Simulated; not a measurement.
# 1T-ZrSeTe monolayer: dipole of the cell against applied field, fitted and tested on a withheld row

System: 1T-ZrSeTe monolayer, 1 Te, 1 Zr and 1 Se in the cell. Cell as run: a = 3.771, b = 3.771, c = 21.370 Å, angles 90.0, 90.0, 120.0°, 3 atoms. From the study “1T-ZrSeTe monolayer in a perpendicular field”.

Method: plane-wave DFT, LDA, built-in PAW; response to a field along the normal, atoms held. There is no gap over 0.03 eV, with or without the field. The main runs have no spin polarisation; a magnetic state could lie lower and would change these results. Spin-orbit coupling is left out, which matters for the bands of elements this heavy.

Computed values, one withheld:

```tsv
applied field (V/Å)	dipole of the cell (e·Å)
-0.3	-0.1180
-0.1	?
0	-0.0018
0.1	0.0370
0.5	0.1926
```

What dipole of the cell should the row at applied field = -0.1 V/Å hold? Fit a suitable law to the other rows.

**Law.** In a weak field the induced dipole is proportional to the field, so the points should lie on a straight line whose intercept is the permanent dipole. In symbols, p = c0 + c1 F, with dipole of the cell in e·Å.

**Fit.** Least squares on 4 rows: the means are 0.075 for F and 0.02745 for the value; the sums about the means are Sxx = 0.3275 and Sxy = 0.127165. So c1 = Sxy/Sxx = 0.38829 and c0 = 0.02745 − c1 × 0.075 = -0.0016718.

```tsv
applied field (V/Å)	computed	fit	computed − fit
-0.3	-0.1180	-0.11816	0.00016
0	-0.0018	-0.00167	-0.00013
0.1	0.0370	0.03716	-0.00016
0.5	0.1926	0.19247	0.00013
```

The slope, 0.388 e Å²/V, is the response of the cell; times 14.40 eV Å it is a polarisability volume α of 5.59 Å³. Over the cell's area of 12.31 Å², 4πα/A = 5.71 Å, which in a slab model is d (1 − 1/ε).

**Prediction.** At applied field = -0.1 V/Å the law predicts -0.04050 e·Å. The computed value is -0.0405 e·Å, within one unit of its last digit of the prediction. The row lies between fitted rows, so this is an interpolation. The miss is of the size of the rounding of the printed values.

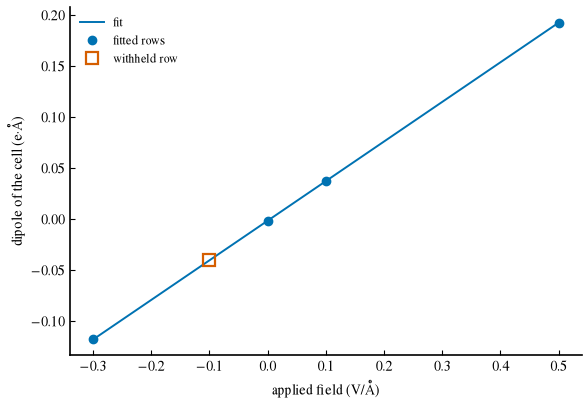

The rows, the fitted law and the withheld row.

Wall times in the study that this comes from, which may hold more runs than are used here (LDA, ZrTeSe, 3 atoms, k-mesh 12×12×1, cutoff 420 eV), all on 2 threads of Arm Neoverse N1, shared host:

| run | runs | wall time |
| --- | --- | --- |
| SCF, bands and DOS | 2 | 50 to 53 s each |
| SCF and bands | 3 | 29 to 31 s each |

[Logs are printed without paths, hosts, clocks, repeated set-up lines and the standing remarks that a program may print on its own settings, such as how far it seeks lower states.]

[Hosts, paths, dates, database ids (printed as entryN), source tags and the programs' standing remarks are cut or masked in the printed files.]

[Maps of the electrostatic potential energy from the program leave out the sawtooth potential of an applied field or a dipole correction, so their vacuum need not be flat; planar profiles and work functions include it.]
